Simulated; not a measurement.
# Single-point calculation, with input and output: GaP

GaP (Pm-3m, 2 atoms in the cell), computed with independent-particle optics of r2SCAN bands, plane waves, PAW, no spin polarisation.

The structure was built on a prototype by a generator. The geometry comes from this level: r2SCAN. Figures and captions count atoms from 1; the log counts them from 0 in places.

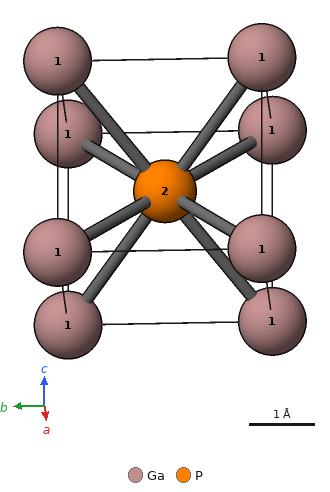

The input geometry (ball-and-stick view of the cell of the calculation, seen at an oblique angle; atoms are numbered from 1 in the order of the input). An atom can appear more than once, as a periodic image. Near neighbours in the periodic cell (some may lie outside the picture): Ga has 8 P at 2.76 Å; P has 8 Ga at 2.76 Å.

**Input file**
```yaml
crystal:
  lattice:
    - [3.186435077, 0.0, 0.0]
    - [0.0, 3.186435077, 0.0]
    - [0.0, 0.0, 3.186435077]
  atoms:
    - { symbol: Ga, position: [0.0, 0.0, 0.0] }
    - { symbol: P, position: [0.5, 0.5, 0.5] }
kpoints:
  mp_grid: { grid: [6, 6, 6] }
hamiltonian:
  xc: r2scan
scf:
  occupations: { method: fermi_dirac, width: 0.02 }
output:
  optics:
    e_range: [0, 12]
    de: 0.05
    sigma: 0.1
    bands: { spectra_wanted_up_to: 12 }
```

Machine: 4 threads of Arm Neoverse V1, 24 GiB of memory available, shared host.

Run as:
```bash
dft run input.yaml --threads 4 --pin off --max-ram 3686MiB --backend cpu --events-out ev --progress --plain --runs-dir out
```

**What the program printed**
```
Engine: dft, aarch64-unknown-linux-gnu
Pseudopotentials: kind: paw
Pseudopotential: Ga, paw, valence charge 13, recommended cutoff 500 eV (meta_gga), Ga.paw
Pseudopotential: P, paw, valence charge 5, recommended cutoff 500 eV (meta_gga), P.paw
Functional definition: r2SCAN
  parameter k0 = 0.174
  parameter k1 = 0.065
  parameter a1 = 4.9479
  exchange = r2scan_x(k0 = k0, k1 = k1, a1 = a1)
  correlation = r2scan_c
Crystal: 2 atoms, lattice volume = 32.353 Å³
Basis set: ecut = 500 eV, 799 PW (Γ), exchange–correlation on 96×96×96 points (64 copies of the dense FFT grid, shifted against one another)
Bands: 13, of which v1, the nominal top of the filled ones, is band 9 counted from 1 (8 counted from 0)
Symmetry: 48 space group operations
Space group: Pm-3m (ITA 221), of the structure as read, at distance tolerance 3.2e-5 Å
k-points: 20 of 216
Non-local potential: Ga, projectors of the file, l = 0: 2, l = 1: 2, l = 2: 3, l = 3: 1
Non-local potential: P, projectors of the file, l = 0: 2, l = 1: 2, l = 2: 2
PAW form: soft (Blöchl's): semilocal exchange-correlation on the pseudo side does not see the compensation charge
PAW frozen core: Ga, regenerated for the run's functional (the file was generated under x = pbe(κ = 0.804, μ = 0.2195149727645171), c = pbe(β = 0.06672455060314922))
PAW frozen core: P, regenerated for the run's functional (the file was generated under x = pbe(κ = 0.804, μ = 0.2195149727645171), c = pbe(β = 0.06672455060314922))
PAW one-centre angular grid: Ga, 590 points (default); XC on 160 Gauss nodes
PAW one-centre angular grid: P, 302 points (default); XC on 160 Gauss nodes
Initial density: superposition of atomic densities (neutral atoms: chi_scale 0, normalization atom), corrected by the library's trained network
Initial wavefunctions: pseudopotential atomic-orbital guess
Functional: x = r2scan, c = r2scan; τ floored in thin density (d = 2e-4 eV/Å³)
SCF iter   1: F=—  HF=-4548.482942 eV  |F-HF|=—  |Δ(HF+E_count)|=         —  Δρ=9.20e-3  dr2=1.92e-2  dr2_τ=2.03e-3  ethr=1.77e-3  ⟨swp⟩=6.2  Hψ=3666  notcnv=0
automatic band count: the SCF goes on with 17 bands, as 13 were too few: the levels above may hold too much charge
preconditioner: auto → none  [metal: Δε(μ)=0.035 eV  Ē_g=20.259 eV  σ=0.020 eV  W_gap=0.37  n_scr=6 (ndim 8)  ℏωp=27.7 eV  f_vac=0.000  D(μ)=3.03/eV (n_scr^D=32)  sad-step TF]
SCF iter   2: F=—  HF=-4548.504092 eV  |F-HF|=—  |Δ(HF+E_count)|=   2.11e-2  Δρ=2.46e-3  dr2=1.09e-3  dr2_τ=1.61e-4  ethr=1.07e-4  ⟨swp⟩=2.5  Hψ=811  notcnv=0  defer=44
SCF iter   3: F=—  HF=-4548.503946 eV  |F-HF|=—  |Δ(HF+E_count)|=   1.46e-4  Δρ=1.77e-3  dr2=5.24e-4  dr2_τ=2.14e-5  ethr=6.08e-6  ⟨swp⟩=2.0  Hψ=592  notcnv=0  defer=44
SCF iter   4: F=—  HF=-4548.504356 eV  |F-HF|=—  |Δ(HF+E_count)|=   4.10e-4  Δρ=6.37e-4  dr2=2.03e-4  dr2_τ=4.55e-6  ethr=2.91e-6  ⟨swp⟩=2.0  Hψ=492  notcnv=0  defer=44
SCF iter   5: F=—  HF=-4548.504312 eV  |F-HF|=—  |Δ(HF+E_count)|=   4.42e-5  Δρ=1.54e-4  dr2=4.20e-6  dr2_τ=9.65e-8  ethr=1.13e-6  ⟨swp⟩=1.7  Hψ=329  notcnv=0  defer=44
SCF iter   6: F=—  HF=-4548.504324 eV  |F-HF|=—  |Δ(HF+E_count)|=   1.28e-5  Δρ=4.93e-5  dr2=8.54e-7  dr2_τ=1.01e-8  ethr=2.33e-8  ⟨swp⟩=2.0  Hψ=480  notcnv=0  defer=44
SCF iter   7: F=—  HF=-4548.504323 eV  |F-HF|=—  |Δ(HF+E_count)|=   1.70e-6  Δρ=1.02e-5  dr2=2.56e-8  dr2_τ=4.18e-10  ethr=4.74e-9  ⟨swp⟩=2.8  Hψ=469  notcnv=0  defer=44
SCF iter   8: F=—  HF=-4548.504323 eV  |F-HF|=—  |Δ(HF+E_count)|=   5.14e-8  Δρ=4.93e-6  dr2=6.12e-9  dr2_τ=8.89e-11  ethr=1.42e-10  ⟨swp⟩=2.0  Hψ=390  notcnv=0  defer=44
SCF iter   9: F=—  HF=-4548.504323 eV  |F-HF|=—  |Δ(HF+E_count)|=   1.42e-8  Δρ=3.75e-7  dr2=6.05e-11  dr2_τ=7.52e-13  ethr=3.40e-11  ⟨swp⟩=2.0  Hψ=480  notcnv=0  defer=44
SCF iter  10: F=-4548.504323 eV  HF=-4548.504323 eV  |F-HF|=9.09e-13  |Δ(HF+E_count)|=  7.91e-11  Δρ=3.59e-8  dr2=1.76e-13  dr2_τ=5.64e-15  ethr=1.00e-12  ⟨swp⟩=7.8  Hψ=1443  notcnv=0
SCF 1 converged in 10 iterations: F = -4548.504323 eV  dr2 = 1.76e-13
  greatest PAW one-centre occupation: 0.994 electrons in one spin orbital (limit 2), on the Ga atom at site 0 (counted from 0), in its partial waves of l = 2
```

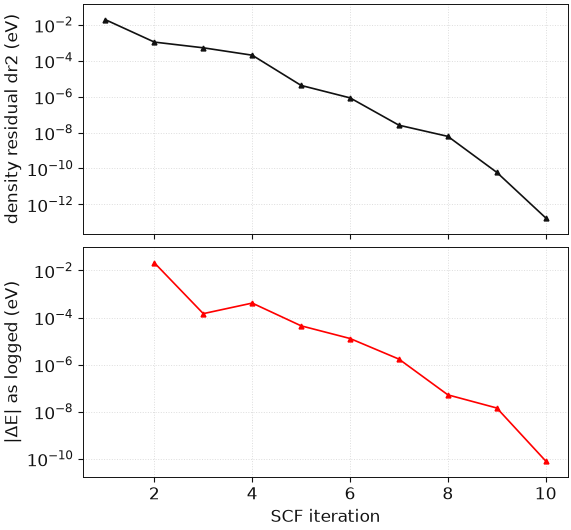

Convergence of the self-consistent field: density residual dr2 and size of the energy change against the SCF iteration. The residual falls at every step.

```
NSCF: frozen V_eff on 20 k-points
Optics k sum: 0 of 20 k-points
Optics k sum: 1 of 20 k-points
Optics k sum: 2 of 20 k-points
Optics k sum: 3 of 20 k-points
Optics k sum: 4 of 20 k-points
Optics k sum: 5 of 20 k-points
Optics k sum: 6 of 20 k-points
Optics k sum: 7 of 20 k-points
Optics k sum: 8 of 20 k-points
Optics k sum: 9 of 20 k-points
Optics k sum: 10 of 20 k-points
Optics k sum: 11 of 20 k-points
Optics k sum: 12 of 20 k-points
Optics k sum: 13 of 20 k-points
Optics k sum: 14 of 20 k-points
Optics k sum: 15 of 20 k-points
Optics k sum: 16 of 20 k-points
Optics k sum: 17 of 20 k-points
Optics k sum: 18 of 20 k-points
Optics k sum: 19 of 20 k-points
Optics k sum: 20 of 20 k-points
Optics k sum: 0 of 20 k-points
Optics k sum: 1 of 20 k-points
Optics k sum: 2 of 20 k-points
Optics k sum: 3 of 20 k-points
Optics k sum: 4 of 20 k-points
Optics k sum: 5 of 20 k-points
Optics k sum: 6 of 20 k-points
Optics k sum: 7 of 20 k-points
Optics k sum: 8 of 20 k-points
Optics k sum: 9 of 20 k-points
Optics k sum: 10 of 20 k-points
Optics k sum: 11 of 20 k-points
Optics k sum: 12 of 20 k-points
Optics k sum: 13 of 20 k-points
Optics k sum: 14 of 20 k-points
Optics k sum: 15 of 20 k-points
Optics k sum: 16 of 20 k-points
Optics k sum: 17 of 20 k-points
Optics k sum: 18 of 20 k-points
Optics k sum: 19 of 20 k-points
Optics k sum: 20 of 20 k-points
Optics k sum: 0 of 20 k-points
Optics k sum: 1 of 20 k-points
Optics k sum: 2 of 20 k-points
Optics k sum: 3 of 20 k-points
Optics k sum: 4 of 20 k-points
Optics k sum: 5 of 20 k-points
Optics k sum: 6 of 20 k-points
Optics k sum: 7 of 20 k-points
Optics k sum: 8 of 20 k-points
Optics k sum: 9 of 20 k-points
Optics k sum: 10 of 20 k-points
Optics k sum: 11 of 20 k-points
Optics k sum: 12 of 20 k-points
Optics k sum: 13 of 20 k-points
Optics k sum: 14 of 20 k-points
Optics k sum: 15 of 20 k-points
Optics k sum: 16 of 20 k-points
Optics k sum: 17 of 20 k-points
Optics k sum: 18 of 20 k-points
Optics k sum: 19 of 20 k-points
Optics k sum: 20 of 20 k-points
Optics k sum: 0 of 20 k-points
Optics k sum: 1 of 20 k-points
Optics k sum: 2 of 20 k-points
Optics k sum: 3 of 20 k-points
Optics k sum: 4 of 20 k-points
Optics k sum: 5 of 20 k-points
Optics k sum: 6 of 20 k-points
Optics k sum: 7 of 20 k-points
Optics k sum: 8 of 20 k-points
Optics k sum: 9 of 20 k-points
Optics k sum: 10 of 20 k-points
Optics k sum: 11 of 20 k-points
Optics k sum: 12 of 20 k-points
Optics k sum: 13 of 20 k-points
Optics k sum: 14 of 20 k-points
Optics k sum: 15 of 20 k-points
Optics k sum: 16 of 20 k-points
Optics k sum: 17 of 20 k-points
Optics k sum: 18 of 20 k-points
Optics k sum: 19 of 20 k-points
Optics k sum: 20 of 20 k-points
Optics k sum: 0 of 20 k-points
Optics k sum: 1 of 20 k-points
Optics k sum: 2 of 20 k-points
Optics k sum: 3 of 20 k-points
Optics k sum: 4 of 20 k-points
Optics k sum: 5 of 20 k-points
Optics k sum: 6 of 20 k-points
Optics k sum: 7 of 20 k-points
Optics k sum: 8 of 20 k-points
Optics k sum: 9 of 20 k-points
Optics k sum: 10 of 20 k-points
Optics k sum: 11 of 20 k-points
Optics k sum: 12 of 20 k-points
Optics k sum: 13 of 20 k-points
Optics k sum: 14 of 20 k-points
Optics k sum: 15 of 20 k-points
Optics k sum: 16 of 20 k-points
Optics k sum: 17 of 20 k-points
Optics k sum: 18 of 20 k-points
Optics k sum: 19 of 20 k-points
Optics k sum: 20 of 20 k-points
output.optics: what the bands over the 21 summed would add to eps1, eps2 and the energy-loss function is held between a lower and an upper bound (7 Lanczos steps). eps1, eps2 and their loss function (loss_summed_bands) are given on every row as the summed bands alone make them. Along an axis, on a row where the two bounds hold the loss function to about 1 % of the greater of itself and 0.5 % of |1/eps|, its cell (loss_completed) is given, with the completed eps1 and eps2 that it is formed of (a cell that is left empty reads nan in the table and null in the record). The two bounds hold it so along every axis on all 240 rows up to 12.000 eV. The run works to bound the rows up to 12.000 eV and no higher ones: a peak of the loss function over that energy may be left empty with no warning. To have the run work for it, set output.optics.bands.spectra_wanted_up_to to a higher energy. perfect_screening_sum, loss_f_sum_n_eff and, beside carriers, perfect_screening_limit are those of loss_summed_bands: over the bounded function the two sums would run over rows that are not all bounded, and lack what the bands left out lay past the top of the energy grid. Bounded is said of the bands left out alone, which are those that the basis at basis.ecutwfc holds: it says nothing of that cutoff, of the k-point mesh, of what the sum inside its cells errs by (eps2_relative_error), of the factors of all_electron_strengths, nor of how far the SCF is converged. The bands left out are taken at the k-points, and what their mean over the points' cells stands off that by is in neither bound: the run's estimate of it, which the test of a row counts in, is 0.04 % of |eps| at the most among the values given; where the mean stood off by over 0.5 % the points' spread read 0.1 to 3 times that
SCF converged after 10 iterations
Free energy (F): -4548.504323 eV
Harris-Foulkes:  -4548.504323 eV  (|F-HF|=9.09e-13)
Internal energy: -4548.499368 eV  (E = F + TS)
E sigma→0 (E₀):  -4548.501846 eV
Entropy (-TS):   -0.004954 eV (-2.477 meV/atom)
Fermi energy:    10.386842 eV
--- Per-component energies (eV) ---
  E_band       = -10.404308
  E_kinetic    = 183.698264
  E_local      = -1920.941727  (includes V_loc(G=0)·N_el)
  E_nonlocal   = 459.122642
  E_hartree    = 907.748220
  E_xc         = -120.218712
  E_vxc        = -124.247661  (∫ρ·V_xc dr)
  E_paw        = -2577.883024  (= ΣΔE_a)
  E_vpaw       = -429.827696  (= ΣTr[D̂ρ^β])
  E_aug_tail   = -0.000035  (compensation charges beyond the density's cutoff)
  E_vtau       = 6.295467  (kinetic-family band-sum trace: ∫τ·v_τ [+ j·A + Jᵃ·Aᵃ] dr)
  E_ewald      = -1479.281085
  E_core_change = -0.743912  (= ΣΔE_core)
  E_smearing   = -0.004954  (= −TS)
  E_closure    = -0.000000  (closes the sum)
  Σ components = -4548.504323   (vs F -4548.504323, Δ=0.00e0)
--- Band table (eV; the first three rows and the last of 20) ---
  k-point 0: bands = ["-4.9759", "-4.9759", "-4.8235", "-4.8235", "-4.8235", "-4.1210", "9.5812", "9.5812", "9.5812", "9.8625", "15.1940", "15.1940", "22.0232", "22.0232", "22.0232", "24.9519", "24.9519"]
  k-point 1: bands = ["-4.9717", "-4.9469", "-4.8400", "-4.8400", "-4.8216", "-3.7300", "6.3586", "9.9526", "9.9526", "11.5328", "15.5393", "17.4858", "19.9523", "19.9523", "20.7686", "25.1721", "25.8612"]
  k-point 2: bands = ["-4.9632", "-4.8926", "-4.8728", "-4.8728", "-4.8179", "-2.6184", "3.0686", "10.9449", "10.9449", "12.8630", "16.4958", "17.1160", "17.1174", "17.1174", "22.4792", "23.5068", "25.6970"]
  k-point 19: bands = ["-4.9876", "-4.9876", "-4.9876", "-4.7493", "-4.7493", "2.2585", "7.3853", "7.3853", "7.3853", "9.1499", "9.7157", "9.7157", "9.7157", "30.1614", "30.1614", "32.2787", "32.2787"]
```

**Summary**

| quantity | value |
| --- | --- |
| outcome | converged |
| space group (tolerance 0.01 Å) | Pm-3m (221) |
| electrons treated | 18 |
| free energy | −4548.5043 eV |
| Fermi energy | 10.387 eV |
| band gap | none (metallic) |
| wall time | 6.8 s (CPU time 23 s) |
| peak memory | 0.6 GiB |

Warnings of the run: the optical spectrum is taken on partly filled bands.
